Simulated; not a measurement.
**Molecular dynamics of CH$_{6}$ClFGe (part 1 of 3)**

- system: CH$_{6}$ClFGe
- method: RKS B3LYP/def2-SVP

It belongs to a series of runs on one base structure; here: dynamics from the highest image of the converged band.

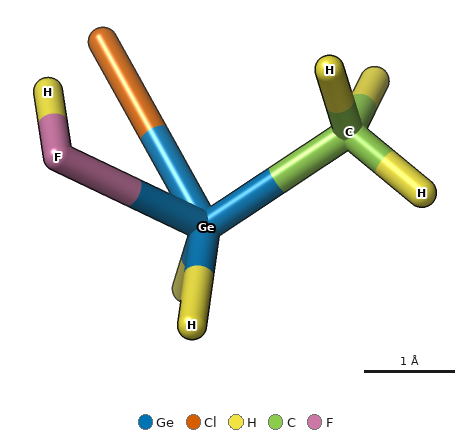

The starting structure (stick view, seen at a tilt). Sticks mark near contacts. Bond lengths as drawn: Cl–Ge 2.63 Å, C–Ge 1.95 Å, C–H 1.10 Å, F–Ge 2.12 Å, F–H 1.04 Å and Ge–H 1.54 to 1.55 Å.

**The input**
```yaml
crystal:
  periodic: [false, false, false]
  atoms:
    - { symbol: Ge, position_ang: [-0.707516, 0.197236, -0.305156] }
    - { symbol: Cl, position_ang: [1.031944, -1.187626, -1.705098] }
    - { symbol: H, position_ang: [-1.753825, -0.682222, -1.007497] }
    - { symbol: H, position_ang: [-1.347683, 1.594618, -0.104472] }
    - { symbol: C, position_ang: [0.138079, -0.381138, 1.350301] }
    - { symbol: H, position_ang: [1.088621, 0.504021, -1.775576] }
    - { symbol: F, position_ang: [0.638879, 1.381186, -1.437994] }
    - { symbol: H, position_ang: [-0.517559, -0.122097, 2.196844] }
    - { symbol: H, position_ang: [0.337617, -1.459657, 1.324767] }
    - { symbol: H, position_ang: [1.091442, 0.155779, 1.463882] }
basis:
  gaussian: { orbitals: def2-SVP }
hamiltonian:
  xc: b3lyp
md:
  timestep: 0.5
  n_steps: 200
  ensemble: nve
  temperature: 100.0
  initial_velocities: maxwell_boltzmann
  seed: 11812
```

Launch command:
```bash
dft run input.yaml --threads 2 --pin off --max-ram 3072MiB --backend cpu --events-out ev --progress --plain --runs-dir out
```

**What the program printed**
```
Engine: dft, x86_64-unknown-linux-gnu
Functional definition: B3LYP
  parameter a0 = 0.2
  parameter ax = 0.72
  parameter ac = 0.81
  exchange = (1 - a0 - ax)*slater_x + ax*b88_x + a0*exact_x
  correlation = (1 - ac)*vwn_rpa_c + ac*lyp_c
1141 factors; integrals over basis functions are off by at most 3.7e-4 eV
mean field evaluation 1: about -72874.7265 eV, gradient 5.3e1 eV
mean field evaluation 2: about -72870.1253 eV, gradient 6.9e1 eV
mean field evaluation 4: about -72880.6047 eV, gradient 3.8e0 eV
mean field evaluation 8: about -72880.6405 eV, gradient 1.6e-1 eV
mean field evaluation 16: about -72880.6406 eV, gradient 1.9e-5 eV
mean field -72880.64061464 eV, -2678.3141423155 hartree, gradient 1.9e-5 eV, S^2 0.000000; 0 other end points of the search recorded, 0 dependent functions left out
the calculation of the forces begins
reference -72880.64086011 eV, -2678.3141513363 hartree; 35, 35 occupied and 73, 73 virtual orbitals, 1141 factors
md step     0: t =     0.00 fs  T =   100.0 K  F+E_penalty+E_count = -72880.64061464 eV  E_kin = 0.103408 eV  conserved = -72880.53720664 eV  (27 SCF iters)
these checks for a lower state are left out or cut short: starts, cluster_reference, orbital_swaps, neighbouring_geometries, increment
1141 factors; integrals over basis functions are off by at most 3.8e-4 eV
mean field -72880.63912112 eV, -2678.3140874297 hartree, gradient 2.0e-5 eV, S^2 0.000000; 0 other end points of the search recorded, 0 dependent functions left out
the calculation of the forces begins
reference -72880.63936665 eV, -2678.3140964529 hartree; 35, 35 occupied and 73, 73 virtual orbitals, 1141 factors
md step     1: t =     0.50 fs  T =    98.6 K  F+E_penalty+E_count = -72880.63912112 eV  E_kin = 0.101937 eV  conserved = -72880.53718373 eV  (24 SCF iters)
[... from here on the SCF iterations and repeated set-up lines of each step are left out, up to the last step ...]
md step     2: t =     1.00 fs  T =    94.7 K  F+E_penalty+E_count = -72880.63503958 eV  E_kin = 0.097924 eV  conserved = -72880.53711595 eV  (24 SCF iters)
md step     3: t =     1.50 fs  T =    89.4 K  F+E_penalty+E_count = -72880.62944067 eV  E_kin = 0.092416 eV  conserved = -72880.53702482 eV  (24 SCF iters)
md step     4: t =     2.00 fs  T =    84.0 K  F+E_penalty+E_count = -72880.62375254 eV  E_kin = 0.086811 eV  conserved = -72880.53694118 eV  (24 SCF iters)
md step     5: t =     2.50 fs  T =    79.7 K  F+E_penalty+E_count = -72880.61927533 eV  E_kin = 0.082380 eV  conserved = -72880.53689523 eV  (24 SCF iters)
md step     6: t =     3.00 fs  T =    77.2 K  F+E_penalty+E_count = -72880.61672750 eV  E_kin = 0.079826 eV  conserved = -72880.53690104 eV  (24 SCF iters)
md step     7: t =     3.50 fs  T =    76.5 K  F+E_penalty+E_count = -72880.61602254 eV  E_kin = 0.079070 eV  conserved = -72880.53695254 eV  (24 SCF iters)
md step     8: t =     4.00 fs  T =    76.7 K  F+E_penalty+E_count = -72880.61636134 eV  E_kin = 0.079335 eV  conserved = -72880.53702630 eV  (24 SCF iters)
md step     9: t =     4.50 fs  T =    76.9 K  F+E_penalty+E_count = -72880.61659138 eV  E_kin = 0.079499 eV  conserved = -72880.53709263 eV  (24 SCF iters)
md step    10: t =     5.00 fs  T =    76.0 K  F+E_penalty+E_count = -72880.61566715 eV  E_kin = 0.078540 eV  conserved = -72880.53712756 eV  (24 SCF iters)
md step    11: t =     5.50 fs  T =    73.4 K  F+E_penalty+E_count = -72880.61302786 eV  E_kin = 0.075907 eV  conserved = -72880.53712043 eV  (24 SCF iters)
md step    12: t =     6.00 fs  T =    69.3 K  F+E_penalty+E_count = -72880.60877053 eV  E_kin = 0.071695 eV  conserved = -72880.53707543 eV  (24 SCF iters)
md step    13: t =     6.50 fs  T =    64.4 K  F+E_penalty+E_count = -72880.60358938 eV  E_kin = 0.066581 eV  conserved = -72880.53700853 eV  (24 SCF iters)
md step    14: t =     7.00 fs  T =    59.6 K  F+E_penalty+E_count = -72880.59852779 eV  E_kin = 0.061586 eV  conserved = -72880.53694162 eV  (24 SCF iters)
md step    15: t =     7.50 fs  T =    55.8 K  F+E_penalty+E_count = -72880.59463399 eV  E_kin = 0.057738 eV  conserved = -72880.53689582 eV  (24 SCF iters)
md step    16: t =     8.00 fs  T =    53.9 K  F+E_penalty+E_count = -72880.59262680 eV  E_kin = 0.055741 eV  conserved = -72880.53688548 eV  (24 SCF iters)
md step    17: t =     8.50 fs  T =    53.9 K  F+E_penalty+E_count = -72880.59266904 eV  E_kin = 0.055755 eV  conserved = -72880.53691387 eV  (24 SCF iters)
md step    18: t =     9.00 fs  T =    55.5 K  F+E_penalty+E_count = -72880.59431552 eV  E_kin = 0.057343 eV  conserved = -72880.53697229 eV  (24 SCF iters)
md step    19: t =     9.50 fs  T =    57.6 K  F+E_penalty+E_count = -72880.59665216 eV  E_kin = 0.059610 eV  conserved = -72880.53704237 eV  (24 SCF iters)
md step    20: t =    10.00 fs  T =    59.5 K  F+E_penalty+E_count = -72880.59858779 eV  E_kin = 0.061486 eV  conserved = -72880.53710133 eV  (24 SCF iters)
md step    21: t =    10.50 fs  T =    60.0 K  F+E_penalty+E_count = -72880.59921404 eV  E_kin = 0.062086 eV  conserved = -72880.53712838 eV  (24 SCF iters)
md step    22: t =    11.00 fs  T =    59.0 K  F+E_penalty+E_count = -72880.59812654 eV  E_kin = 0.061014 eV  conserved = -72880.53711239 eV  (28 SCF iters)
md step    23: t =    11.50 fs  T =    56.6 K  F+E_penalty+E_count = -72880.59559673 eV  E_kin = 0.058540 eV  conserved = -72880.53705630 eV  (23 SCF iters)
md step    24: t =    12.00 fs  T =    53.7 K  F+E_penalty+E_count = -72880.59251914 eV  E_kin = 0.055541 eV  conserved = -72880.53697845 eV  (24 SCF iters)
md step    25: t =    12.50 fs  T =    51.5 K  F+E_penalty+E_count = -72880.59011993 eV  E_kin = 0.053212 eV  conserved = -72880.53690762 eV  (24 SCF iters)
md step    26: t =    13.00 fs  T =    50.9 K  F+E_penalty+E_count = -72880.58950686 eV  E_kin = 0.052634 eV  conserved = -72880.53687242 eV  (23 SCF iters)
md step    27: t =    13.50 fs  T =    52.5 K  F+E_penalty+E_count = -72880.59122735 eV  E_kin = 0.054339 eV  conserved = -72880.53688878 eV  (24 SCF iters)
md step    28: t =    14.00 fs  T =    56.2 K  F+E_penalty+E_count = -72880.59502513 eV  E_kin = 0.058073 eV  conserved = -72880.53695192 eV  (23 SCF iters)
md step    29: t =    14.50 fs  T =    60.8 K  F+E_penalty+E_count = -72880.59991293 eV  E_kin = 0.062875 eV  conserved = -72880.53703831 eV  (23 SCF iters)
md step    30: t =    15.00 fs  T =    65.2 K  F+E_penalty+E_count = -72880.60453399 eV  E_kin = 0.067417 eV  conserved = -72880.53711653 eV  (24 SCF iters)
md step    31: t =    15.50 fs  T =    68.2 K  F+E_penalty+E_count = -72880.60765424 eV  E_kin = 0.070495 eV  conserved = -72880.53715926 eV  (24 SCF iters)
md step    32: t =    16.00 fs  T =    69.1 K  F+E_penalty+E_count = -72880.60858910 eV  E_kin = 0.071436 eV  conserved = -72880.53715304 eV  (24 SCF iters)
md step    33: t =    16.50 fs  T =    68.0 K  F+E_penalty+E_count = -72880.60741635 eV  E_kin = 0.070315 eV  conserved = -72880.53710183 eV  (24 SCF iters)
md step    34: t =    17.00 fs  T =    65.7 K  F+E_penalty+E_count = -72880.60492412 eV  E_kin = 0.067901 eV  conserved = -72880.53702297 eV  (24 SCF iters)
md step    35: t =    17.50 fs  T =    63.2 K  F+E_penalty+E_count = -72880.60233986 eV  E_kin = 0.065398 eV  conserved = -72880.53694147 eV  (24 SCF iters)
md step    36: t =    18.00 fs  T =    61.9 K  F+E_penalty+E_count = -72880.60093783 eV  E_kin = 0.064056 eV  conserved = -72880.53688215 eV  (24 SCF iters)
md step    37: t =    18.50 fs  T =    62.7 K  F+E_penalty+E_count = -72880.60164780 eV  E_kin = 0.064785 eV  conserved = -72880.53686255 eV  (24 SCF iters)
md step    38: t =    19.00 fs  T =    65.7 K  F+E_penalty+E_count = -72880.60477835 eV  E_kin = 0.067890 eV  conserved = -72880.53688800 eV  (24 SCF iters)
md step    39: t =    19.50 fs  T =    70.6 K  F+E_penalty+E_count = -72880.60993135 eV  E_kin = 0.072981 eV  conserved = -72880.53695047 eV  (24 SCF iters)
md step    40: t =    20.00 fs  T =    76.5 K  F+E_penalty+E_count = -72880.61612916 eV  E_kin = 0.079098 eV  conserved = -72880.53703089 eV  (24 SCF iters)
md step    41: t =    20.50 fs  T =    82.2 K  F+E_penalty+E_count = -72880.62211619 eV  E_kin = 0.085012 eV  conserved = -72880.53710456 eV  (24 SCF iters)
md step    42: t =    21.00 fs  T =    86.6 K  F+E_penalty+E_count = -72880.62674866 eV  E_kin = 0.089601 eV  conserved = -72880.53714816 eV  (24 SCF iters)
md step    43: t =    21.50 fs  T =    89.2 K  F+E_penalty+E_count = -72880.62936077 eV  E_kin = 0.092214 eV  conserved = -72880.53714687 eV  (24 SCF iters)
md step    44: t =    22.00 fs  T =    89.8 K  F+E_penalty+E_count = -72880.62999276 eV  E_kin = 0.092893 eV  conserved = -72880.53710004 eV  (23 SCF iters)
md step    45: t =    22.50 fs  T =    89.3 K  F+E_penalty+E_count = -72880.62939314 eV  E_kin = 0.092369 eV  conserved = -72880.53702379 eV  (23 SCF iters)
md step    46: t =    23.00 fs  T =    88.8 K  F+E_penalty+E_count = -72880.62876381 eV  E_kin = 0.091817 eV  conserved = -72880.53694645 eV  (27 SCF iters)
md step    47: t =    23.50 fs  T =    89.4 K  F+E_penalty+E_count = -72880.62931482 eV  E_kin = 0.092416 eV  conserved = -72880.53689895 eV  (24 SCF iters)
md step    48: t =    24.00 fs  T =    91.8 K  F+E_penalty+E_count = -72880.63178591 eV  E_kin = 0.094885 eV  conserved = -72880.53690105 eV  (24 SCF iters)
md step    49: t =    24.50 fs  T =    95.9 K  F+E_penalty+E_count = -72880.63613940 eV  E_kin = 0.099186 eV  conserved = -72880.53695315 eV  (24 SCF iters)
md step    50: t =    25.00 fs  T =   101.1 K  F+E_penalty+E_count = -72880.64156196 eV  E_kin = 0.104528 eV  conserved = -72880.53703435 eV  (24 SCF iters)
md step    51: t =    25.50 fs  T =   106.1 K  F+E_penalty+E_count = -72880.64678284 eV  E_kin = 0.109670 eV  conserved = -72880.53711290 eV  (24 SCF iters)
md step    52: t =    26.00 fs  T =   109.7 K  F+E_penalty+E_count = -72880.65056206 eV  E_kin = 0.113402 eV  conserved = -72880.53716021 eV  (24 SCF iters)
md step    53: t =    26.50 fs  T =   111.2 K  F+E_penalty+E_count = -72880.65214172 eV  E_kin = 0.114981 eV  conserved = -72880.53716042 eV  (24 SCF iters)
md step    54: t =    27.00 fs  T =   110.6 K  F+E_penalty+E_count = -72880.65149721 eV  E_kin = 0.114382 eV  conserved = -72880.53711505 eV  (23 SCF iters)
md step    55: t =    27.50 fs  T =   108.6 K  F+E_penalty+E_count = -72880.64931927 eV  E_kin = 0.112279 eV  conserved = -72880.53704055 eV  (24 SCF iters)
md step    56: t =    28.00 fs  T =   106.2 K  F+E_penalty+E_count = -72880.64676311 eV  E_kin = 0.109801 eV  conserved = -72880.53696180 eV  (24 SCF iters)
md step    57: t =    28.50 fs  T =   104.6 K  F+E_penalty+E_count = -72880.64506467 eV  E_kin = 0.108162 eV  conserved = -72880.53690224 eV  (24 SCF iters)
md step    58: t =    29.00 fs  T =   104.7 K  F+E_penalty+E_count = -72880.64515850 eV  E_kin = 0.108279 eV  conserved = -72880.53687963 eV  (24 SCF iters)
md step    59: t =    29.50 fs  T =   106.9 K  F+E_penalty+E_count = -72880.64740202 eV  E_kin = 0.110502 eV  conserved = -72880.53689955 eV  (24 SCF iters)
md step    60: t =    30.00 fs  T =   110.8 K  F+E_penalty+E_count = -72880.65148650 eV  E_kin = 0.114532 eV  conserved = -72880.53695484 eV  (24 SCF iters)
md step    61: t =    30.50 fs  T =   115.6 K  F+E_penalty+E_count = -72880.65654807 eV  E_kin = 0.119520 eV  conserved = -72880.53702800 eV  (24 SCF iters)
md step    62: t =    31.00 fs  T =   120.2 K  F+E_penalty+E_count = -72880.66144108 eV  E_kin = 0.124344 eV  conserved = -72880.53709689 eV  (24 SCF iters)
md step    63: t =    31.50 fs  T =   123.7 K  F+E_penalty+E_count = -72880.66509304 eV  E_kin = 0.127953 eV  conserved = -72880.53713979 eV  (24 SCF iters)
md step    64: t =    32.00 fs  T =   125.4 K  F+E_penalty+E_count = -72880.66684751 eV  E_kin = 0.129706 eV  conserved = -72880.53714161 eV  (25 SCF iters)
md step    65: t =    32.50 fs  T =   125.3 K  F+E_penalty+E_count = -72880.66669703 eV  E_kin = 0.129598 eV  conserved = -72880.53709926 eV  (25 SCF iters)
md step    66: t =    33.00 fs  T =   124.1 K  F+E_penalty+E_count = -72880.66532553 eV  E_kin = 0.128301 eV  conserved = -72880.53702428 eV  (24 SCF iters)
md step    67: t =    33.50 fs  T =   122.8 K  F+E_penalty+E_count = -72880.66392128 eV  E_kin = 0.126980 eV  conserved = -72880.53694106 eV  (23 SCF iters)
md step    68: t =    34.00 fs  T =   122.7 K  F+E_penalty+E_count = -72880.66379294 eV  E_kin = 0.126914 eV  conserved = -72880.53687929 eV  (24 SCF iters)
md step    69: t =    34.50 fs  T =   124.8 K  F+E_penalty+E_count = -72880.66590827 eV  E_kin = 0.129046 eV  conserved = -72880.53686233 eV  (27 SCF iters)
md step    70: t =    35.00 fs  T =   129.2 K  F+E_penalty+E_count = -72880.67053322 eV  E_kin = 0.133636 eV  conserved = -72880.53689705 eV  (24 SCF iters)
md step    71: t =    35.50 fs  T =   135.5 K  F+E_penalty+E_count = -72880.67712774 eV  E_kin = 0.140158 eV  conserved = -72880.53697024 eV  (24 SCF iters)
md step    72: t =    36.00 fs  T =   142.6 K  F+E_penalty+E_count = -72880.68454949 eV  E_kin = 0.147495 eV  conserved = -72880.53705462 eV  (24 SCF iters)
md step    73: t =    36.50 fs  T =   149.3 K  F+E_penalty+E_count = -72880.69147692 eV  E_kin = 0.154357 eV  conserved = -72880.53711981 eV  (24 SCF iters)
md step    74: t =    37.00 fs  T =   154.5 K  F+E_penalty+E_count = -72880.69687734 eV  E_kin = 0.159732 eV  conserved = -72880.53714531 eV  (24 SCF iters)
md step    75: t =    37.50 fs  T =   157.8 K  F+E_penalty+E_count = -72880.70033627 eV  E_kin = 0.163211 eV  conserved = -72880.53712531 eV  (24 SCF iters)
md step    76: t =    38.00 fs  T =   159.6 K  F+E_penalty+E_count = -72880.70214998 eV  E_kin = 0.165080 eV  conserved = -72880.53707019 eV  (24 SCF iters)
md step    77: t =    38.50 fs  T =   160.7 K  F+E_penalty+E_count = -72880.70316971 eV  E_kin = 0.166169 eV  conserved = -72880.53700072 eV  (23 SCF iters)
md step    78: t =    39.00 fs  T =   162.0 K  F+E_penalty+E_count = -72880.70447742 eV  E_kin = 0.167537 eV  conserved = -72880.53694063 eV  (24 SCF iters)
md step    79: t =    39.50 fs  T =   164.5 K  F+E_penalty+E_count = -72880.70701276 eV  E_kin = 0.170104 eV  conserved = -72880.53690911 eV  (24 SCF iters)
md step    80: t =    40.00 fs  T =   168.6 K  F+E_penalty+E_count = -72880.71127237 eV  E_kin = 0.174358 eV  conserved = -72880.53691482 eV  (24 SCF iters)
md step    81: t =    40.50 fs  T =   174.3 K  F+E_penalty+E_count = -72880.71716996 eV  E_kin = 0.180215 eV  conserved = -72880.53695463 eV  (24 SCF iters)
md step    82: t =    41.00 fs  T =   180.9 K  F+E_penalty+E_count = -72880.72408465 eV  E_kin = 0.187069 eV  conserved = -72880.53701522 eV  (24 SCF iters)
md step    83: t =    41.50 fs  T =   187.6 K  F+E_penalty+E_count = -72880.73107162 eV  E_kin = 0.193995 eV  conserved = -72880.53707706 eV  (24 SCF iters)
md step    84: t =    42.00 fs  T =   193.5 K  F+E_penalty+E_count = -72880.73717037 eV  E_kin = 0.200050 eV  conserved = -72880.53711997 eV  (24 SCF iters)
md step    85: t =    42.50 fs  T =   197.9 K  F+E_penalty+E_count = -72880.74172637 eV  E_kin = 0.204598 eV  conserved = -72880.53712793 eV  (25 SCF iters)
md step    86: t =    43.00 fs  T =   200.7 K  F+E_penalty+E_count = -72880.74464157 eV  E_kin = 0.207547 eV  conserved = -72880.53709446 eV  (25 SCF iters)
md step    87: t =    43.50 fs  T =   202.5 K  F+E_penalty+E_count = -72880.74647087 eV  E_kin = 0.209445 eV  conserved = -72880.53702611 eV  (25 SCF iters)
md step    88: t =    44.00 fs  T =   204.4 K  F+E_penalty+E_count = -72880.74830781 eV  E_kin = 0.211364 eV  conserved = -72880.53694369 eV  (23 SCF iters)
md step    89: t =    44.50 fs  T =   207.5 K  F+E_penalty+E_count = -72880.75145421 eV  E_kin = 0.214578 eV  conserved = -72880.53687654 eV  (23 SCF iters)
md step    90: t =    45.00 fs  T =   212.9 K  F+E_penalty+E_count = -72880.75696118 eV  E_kin = 0.220109 eV  conserved = -72880.53685190 eV  (24 SCF iters)
md step    91: t =    45.50 fs  T =   220.8 K  F+E_penalty+E_count = -72880.76521058 eV  E_kin = 0.228328 eV  conserved = -72880.53688237 eV  (23 SCF iters)
md step    92: t =    46.00 fs  T =   230.9 K  F+E_penalty+E_count = -72880.77572613 eV  E_kin = 0.238768 eV  conserved = -72880.53695838 eV  (26 SCF iters)
md step    93: t =    46.50 fs  T =   242.0 K  F+E_penalty+E_count = -72880.78732146 eV  E_kin = 0.250270 eV  conserved = -72880.53705175 eV  (24 SCF iters)
md step    94: t =    47.00 fs  T =   252.8 K  F+E_penalty+E_count = -72880.79853667 eV  E_kin = 0.261409 eV  conserved = -72880.53712745 eV  (24 SCF iters)
md step    95: t =    47.50 fs  T =   262.1 K  F+E_penalty+E_count = -72880.80818172 eV  E_kin = 0.271024 eV  conserved = -72880.53715816 eV  (24 SCF iters)
md step    96: t =    48.00 fs  T =   269.4 K  F+E_penalty+E_count = -72880.81576298 eV  E_kin = 0.278628 eV  conserved = -72880.53713474 eV  (24 SCF iters)
md step    97: t =    48.50 fs  T =   275.2 K  F+E_penalty+E_count = -72880.82163267 eV  E_kin = 0.284565 eV  conserved = -72880.53706758 eV  (23 SCF iters)
md step    98: t =    49.00 fs  T =   280.3 K  F+E_penalty+E_count = -72880.82682793 eV  E_kin = 0.289846 eV  conserved = -72880.53698176 eV  (23 SCF iters)
md step    99: t =    49.50 fs  T =   286.0 K  F+E_penalty+E_count = -72880.83268132 eV  E_kin = 0.295774 eV  conserved = -72880.53690741 eV  (24 SCF iters)
md step   100: t =    50.00 fs  T =   293.5 K  F+E_penalty+E_count = -72880.84035552 eV  E_kin = 0.303487 eV  conserved = -72880.53686831 eV  (23 SCF iters)
md step   101: t =    50.50 fs  T =   303.3 K  F+E_penalty+E_count = -72880.85046601 eV  E_kin = 0.313590 eV  conserved = -72880.53687554 eV  (24 SCF iters)
md step   102: t =    51.00 fs  T =   315.2 K  F+E_penalty+E_count = -72880.86290183 eV  E_kin = 0.325976 eV  conserved = -72880.53692540 eV  (24 SCF iters)
md step   103: t =    51.50 fs  T =   328.7 K  F+E_penalty+E_count = -72880.87688164 eV  E_kin = 0.339880 eV  conserved = -72880.53700169 eV  (23 SCF iters)
md step   104: t =    52.00 fs  T =   342.5 K  F+E_penalty+E_count = -72880.89120937 eV  E_kin = 0.354128 eV  conserved = -72880.53708088 eV  (24 SCF iters)
md step   105: t =    52.50 fs  T =   355.4 K  F+E_penalty+E_count = -72880.90464627 eV  E_kin = 0.367508 eV  conserved = -72880.53713869 eV  (24 SCF iters)
md step   106: t =    53.00 fs  T =   366.6 K  F+E_penalty+E_count = -72880.91629446 eV  E_kin = 0.379138 eV  conserved = -72880.53715693 eV  (24 SCF iters)
md step   107: t =    53.50 fs  T =   375.9 K  F+E_penalty+E_count = -72880.92588429 eV  E_kin = 0.388755 eV  conserved = -72880.53712891 eV  (25 SCF iters)
```

Time and hardware: the B3LYP/def2-SVP dynamics run behind this (10 atoms in its input) took 4.9 min of wall time on 2 threads of Intel Xeon 6975P-C (Granite Rapids), with a peak memory of 0.28 GiB. The host was shared, so the time is rough. The program was a development build.
